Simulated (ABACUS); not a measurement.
**Band-structure run, with input and output: Hf$_{2}$Pd$_{2}$Se$_{2}$Br$_{2}$O$_{3}$ (part 1 of 3)**

The run: band-structure run of Hf$_{2}$Pd$_{2}$Se$_{2}$Br$_{2}$O$_{3}$ (Cm, 11 atoms in the cell). Method and program: Kohn-Sham DFT of a periodic cell, revPBE, unnamed-code NC PBE, no spin polarisation (ABACUS 3.10.1).

The structure was built on a prototype by a generator; it need not be a known phase. It belongs to a series of runs on one base structure; here: bands on the converged density.

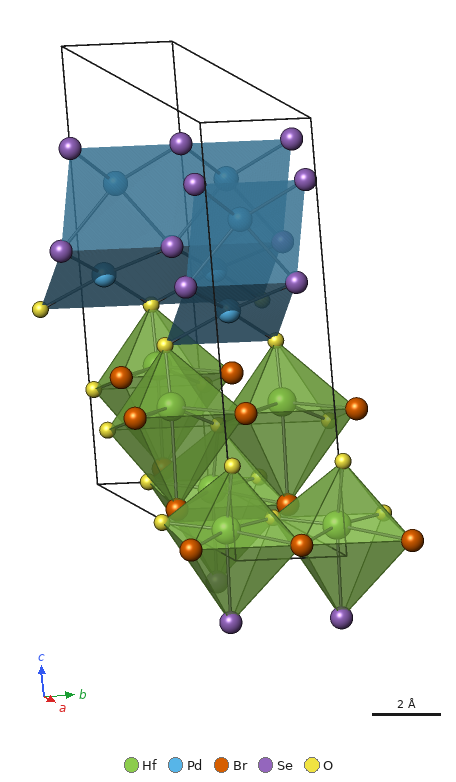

Figure 1. The structure (polyhedral view of the cell 2 times as large as that of the calculation, set on its symmetry axes, seen slightly off an axis; polyhedra are completed across the faces of the cell). An atom can appear more than once, as a periodic image.

Input file
```
INPUT_PARAMETERS
suffix              Hf2Pd2Se2Br2O3
calculation         nscf
basis_type          pw
pseudo_dir          ./
symmetry            -1
dft_functional      revpbe
ecutwfc             92.0
pseudo_rcut         7
nspin               1
nbands              98
ks_solver           dav
smearing_method     fd
smearing_sigma      0.00367493
scf_thr             1e-08
scf_nmax            100
mixing_type         broyden
mixing_beta         0.7
init_chg            file
pw_diag_thr         1e-07
out_band            1
kpar                8
```

File STRU
```
ATOMIC_SPECIES
Hf 178.4900 Hf.upf
Pd 106.4200 Pd.upf
Br 79.9040 Br.upf
Se 78.9710 Se.upf
O 15.9990 O.upf

LATTICE_CONSTANT
1.8897261246

LATTICE_VECTORS
7.6772274650 -1.7097100000 0.0000000000
7.6772274650 1.7097100000 0.0000000000
-3.9994099794 0.0000000000 12.5875381019

ATOMIC_POSITIONS
Direct

Hf
0.0
2
0.0548600000 0.0548600000 0.9385600000 1 1 1
0.3937200000 0.3937200000 0.7169100000 1 1 1

Pd
0.0
2
0.8208000000 0.8208000000 0.4903600000 1 1 1
0.6771400000 0.6771400000 0.2569300000 1 1 1

Br
0.0
2
0.4135500000 0.4135500000 0.9548000000 1 1 1
0.7539600000 0.7539600000 0.7134900000 1 1 1

Se
0.0
2
0.0776800000 0.0776800000 0.1543400000 1 1 1
0.2100900000 0.2100900000 0.4120000000 1 1 1

O
0.0
3
0.4029900000 0.4029900000 0.5787300000 1 1 1
0.6144600000 0.6144600000 0.9269800000 1 1 1
0.9690600000 0.9690600000 0.7783100000 1 1 1
```

File KPT
```
K_POINTS
15
Line
0.00000000 0.00000000 0.00000000 6 // G
0.50000000 0.50000000 -1.00000000 6 // Y
0.36821456 0.36821456 -1.17087480 6 // F
0.50000000 0.50000000 -0.50000000 6 // L
0.74115499 0.25884501 -0.50000000 1 // I
0.25884501 -0.25884501 0.50000000 6 // I1
0.00000000 0.00000000 0.50000000 6 // Z
0.63178544 0.63178544 0.17087480 1 // F1
0.50000000 0.50000000 -1.00000000 6 // Y
0.72751174 0.27248826 -1.00000000 1 // X1
0.27248826 -0.27248826 0.00000000 6 // X
0.00000000 0.00000000 0.00000000 6 // G
0.50000000 0.00000000 -0.50000000 1 // N
0.50000000 0.00000000 0.00000000 6 // M
0.00000000 0.00000000 0.00000000 1 // G
```

Run on 8 threads of Intel Xeon (Sapphire Rapids), 32 GiB of memory available, shared host.

Command:
```bash
OMP_NUM_THREADS=1 mpirun -np 8 abacus > log
```

Output
```
ABACUS v3.10.1

               Atomic-orbital Based Ab-initio Computation at UStc

 ------------------------------------------------------------------------------------

 READING GENERAL INFORMATION
                           global_out_dir = OUT.Hf2Pd2Se2Br2O3/
                           global_in_card = INPUT
                               pseudo_dir = ./
                              orbital_dir =
                                    DSIZE = 8
                                    GSIZE = 1

 READING UNITCELL INFORMATION
                                    ntype = 5
                  lattice constant (Bohr) = 1.88973
              lattice constant (Angstrom) = 1

 READING ATOM TYPE 1
                               atom label = Hf
                      L=0, number of zeta = 1
                      L=1, number of zeta = 1
                      L=2, number of zeta = 1
             number of atom for this type = 2

 READING ATOM TYPE 2
                               atom label = Pd
                      L=0, number of zeta = 1
                      L=1, number of zeta = 1
                      L=2, number of zeta = 1
             number of atom for this type = 2

 READING ATOM TYPE 3
                               atom label = Br
                      L=0, number of zeta = 1
                      L=1, number of zeta = 1
                      L=2, number of zeta = 1
             number of atom for this type = 2

 READING ATOM TYPE 4
                               atom label = Se
                      L=0, number of zeta = 1
                      L=1, number of zeta = 1
                      L=2, number of zeta = 1
             number of atom for this type = 2

 READING ATOM TYPE 5
                               atom label = O
                      L=0, number of zeta = 1
                      L=1, number of zeta = 1
                      L=2, number of zeta = 1
             number of atom for this type = 3

                        TOTAL ATOM NUMBER = 11
DIRECT COORDINATES
    atom                   x                   y                   z     mag                  vx                  vy                  vz
taud_Hf1            0.0548600000        0.0548600000        0.9385600000  0.0000        0.0000000000        0.0000000000        0.0000000000
taud_Hf2            0.3937200000        0.3937200000        0.7169100000  0.0000        0.0000000000        0.0000000000        0.0000000000
taud_Pd1            0.8208000000        0.8208000000        0.4903600000  0.0000        0.0000000000        0.0000000000        0.0000000000
taud_Pd2            0.6771400000        0.6771400000        0.2569300000  0.0000        0.0000000000        0.0000000000        0.0000000000
taud_Br1            0.4135500000        0.4135500000        0.9548000000  0.0000        0.0000000000        0.0000000000        0.0000000000
taud_Br2            0.7539600000        0.7539600000        0.7134900000  0.0000        0.0000000000        0.0000000000        0.0000000000
taud_Se1            0.0776800000        0.0776800000        0.1543400000  0.0000        0.0000000000        0.0000000000        0.0000000000
taud_Se2            0.2100900000        0.2100900000        0.4120000000  0.0000        0.0000000000        0.0000000000        0.0000000000
taud_O1            0.4029900000        0.4029900000        0.5787300000  0.0000        0.0000000000        0.0000000000        0.0000000000
taud_O2            0.6144600000        0.6144600000        0.9269800000  0.0000        0.0000000000        0.0000000000        0.0000000000
taud_O3            0.9690600000        0.9690600000        0.7783100000  0.0000        0.0000000000        0.0000000000        0.0000000000

                          Volume (Bohr^3) = 2229.95
                             Volume (A^3) = 330.443

 Lattice vectors: (Cartesian coordinate: in unit of a_0)
             +7.67723            -1.70971                  +0
             +7.67723            +1.70971                  +0
             -3.99941                  +0            +12.5875
 Reciprocal vectors: (Cartesian coordinate: in unit of 2 pi/a_0)
           +0.0651277           -0.292447          +0.0206929
           +0.0651277           +0.292447          +0.0206929
                   -0                  -0          +0.0794437
 The esolver type has been set to : ksdft_pw

                PAO radial cut off (Bohr) = 7

 Read in pseudopotential file is Hf.upf
                     pseudopotential type = NC
          exchange-correlation functional = PBE
                 nonlocal core correction = 1
                        valence electrons = 26
                                     lmax = 3
                           number of zeta = 5
                     number of projectors = 8
                           L of projector = 0
                           L of projector = 0
                           L of projector = 1
                           L of projector = 1
                           L of projector = 2
                           L of projector = 2
                           L of projector = 3
                           L of projector = 3
 XC functional updated to : revpbe
          exchange-correlation functional = REVPBE
                PAO radial cut off (Bohr) = 7

 Read in pseudopotential file is Pd.upf
                     pseudopotential type = NC
          exchange-correlation functional = PBE
                 nonlocal core correction = 1
                        valence electrons = 18
                                     lmax = 3
                           number of zeta = 3
                     number of projectors = 7
                           L of projector = 0
                           L of projector = 0
                           L of projector = 1
                           L of projector = 1
                           L of projector = 2
                           L of projector = 2
                           L of projector = 3
 XC functional updated to : revpbe
          exchange-correlation functional = REVPBE
                PAO radial cut off (Bohr) = 7

 Read in pseudopotential file is Br.upf
                     pseudopotential type = NC
          exchange-correlation functional = PBE
                 nonlocal core correction = 1
                        valence electrons = 7
                                     lmax = 2
                           number of zeta = 2
                     number of projectors = 6
                           L of projector = 0
                           L of projector = 0
                           L of projector = 1
                           L of projector = 1
                           L of projector = 2
                           L of projector = 2
 XC functional updated to : revpbe
          exchange-correlation functional = REVPBE
                PAO radial cut off (Bohr) = 7

 Read in pseudopotential file is Se.upf
                     pseudopotential type = NC
          exchange-correlation functional = PBE
                 nonlocal core correction = 1
                        valence electrons = 16
                                     lmax = 2
                           number of zeta = 3
                     number of projectors = 6
                           L of projector = 0
                           L of projector = 0
                           L of projector = 1
                           L of projector = 1
                           L of projector = 2
                           L of projector = 2
 XC functional updated to : revpbe
          exchange-correlation functional = REVPBE
                PAO radial cut off (Bohr) = 7

 Read in pseudopotential file is O.upf
                     pseudopotential type = NC
          exchange-correlation functional = PBE
                 nonlocal core correction = 1
                        valence electrons = 6
                                     lmax = 2
                           number of zeta = 2
                     number of projectors = 5
                           L of projector = 0
                           L of projector = 0
                           L of projector = 1
                           L of projector = 1
                           L of projector = 2
 XC functional updated to : revpbe
          exchange-correlation functional = REVPBE
     initial pseudo atomic orbital number = 90

 SETUP THE ELECTRONS NUMBER
            electron number of element Hf = 26
      total electron number of element Hf = 52
            electron number of element Pd = 18
      total electron number of element Pd = 36
            electron number of element Br = 7
      total electron number of element Br = 14
            electron number of element Se = 16
      total electron number of element Se = 32
             electron number of element O = 6
       total electron number of element O = 18
            AUTOSET number of electrons:  = 152
                           occupied bands = 76
                                   NBANDS = 98
                                   NLOCAL = 99

%%%%%%%%%%%%%%%%%%%%%%%%%%%%%%%%%%%%%%%%%%%%%%%%%%%%%%%%%%%%%%%%%%%%%%%%%%%%%%%%%%%%%%%%%%%%%%%%%%%%%%%%%%
 Warning: the number of valence electrons in pseudopotential > 4 for Hf: [Xe] 4f14 5d2 6s2
 Warning: the number of valence electrons in pseudopotential > 10 for Pd: [Kr] 4d10
 Warning: the number of valence electrons in pseudopotential > 6 for Se: [Ar] 3d10 4s2 4p4
 Pseudopotentials with additional electrons can yield (more) accurate outcomes, but may be less efficient.
 If you're confident that your chosen pseudopotential is appropriate, you can safely ignore this warning.
%%%%%%%%%%%%%%%%%%%%%%%%%%%%%%%%%%%%%%%%%%%%%%%%%%%%%%%%%%%%%%%%%%%%%%%%%%%%%%%%%%%%%%%%%%%%%%%%%%%%%%%%%%

 SETUP THE PLANE WAVE BASIS
 energy cutoff for charge/potential (unit:Ry) = 368
            fft grid for charge/potential = [ 96, 96, 160 ]
                        fft grid division = [ 1, 1, 1 ]
        big fft grid for charge/potential = [ 96, 96, 160 ]
                                     nbxx = 1474560
                                     nrxx = 1474560

 SETUP PLANE WAVES FOR CHARGE/POTENTIAL
                    number of plane waves = 265953
                         number of sticks = 2747

 PARALLEL PW FOR CHARGE/POTENTIAL
     PROC   COLUMNS(POT)             PW
        1           2747         265953
 --------------- sum -------------------
        1           2747         265953
                            number of |g| = 69023
                                  max |g| = 33.2877
                                  min |g| = 0

----------- Double Check Mixing Parameters Begin ------------
mixing_type: broyden
mixing_beta: 0.7
mixing_gg0: 1
mixing_gg0_min: 0.1
mixing_ndim: 8
----------- Double Check Mixing Parameters End ------------

 SETUP K-POINTS
                                    nspin = 1
                                   nkstot = 65
K-POINTS DIRECT COORDINATES
 KPOINTS    DIRECT_X    DIRECT_Y    DIRECT_Z  WEIGHT
       1  0.00000000  0.00000000  0.00000000  1.0000
       2  0.08333333  0.08333333 -0.16666667  1.0000
       3  0.16666667  0.16666667 -0.33333333  1.0000
       4  0.25000000  0.25000000 -0.50000000  1.0000
       5  0.33333333  0.33333333 -0.66666667  1.0000
       6  0.41666667  0.41666667 -0.83333333  1.0000
       7  0.50000000  0.50000000 -1.00000000  1.0000
       8  0.47803576  0.47803576 -1.02847913  1.0000
       9  0.45607152  0.45607152 -1.05695827  1.0000
      10  0.43410728  0.43410728 -1.08543740  1.0000
      11  0.41214304  0.41214304 -1.11391653  1.0000
      12  0.39017880  0.39017880 -1.14239567  1.0000
      13  0.36821456  0.36821456 -1.17087480  1.0000
      14  0.39017880  0.39017880 -1.05906233  1.0000
      15  0.41214304  0.41214304 -0.94724987  1.0000
      16  0.43410728  0.43410728 -0.83543740  1.0000
      17  0.45607152  0.45607152 -0.72362493  1.0000
      18  0.47803576  0.47803576 -0.61181247  1.0000
      19  0.50000000  0.50000000 -0.50000000  1.0000
      20  0.54019250  0.45980750 -0.50000000  1.0000
      21  0.58038500  0.41961500 -0.50000000  1.0000
      22  0.62057750  0.37942250 -0.50000000  1.0000
      23  0.66076999  0.33923001 -0.50000000  1.0000
      24  0.70096249  0.29903751 -0.50000000  1.0000
      25  0.74115499  0.25884501 -0.50000000  1.0000
      26  0.25884501 -0.25884501  0.50000000  1.0000
      27  0.21570417 -0.21570417  0.50000000  1.0000
      28  0.17256334 -0.17256334  0.50000000  1.0000
      29  0.12942250 -0.12942250  0.50000000  1.0000
      30  0.08628167 -0.08628167  0.50000000  1.0000
[... 35 further k points ...]

           k-point number in this process = 9
       minimum distributed K point number = 8

[... K-POINTS CARTESIAN COORDINATES: 9 rows ...]

[... K-POINTS DIRECT COORDINATES: 9 rows ...]
```
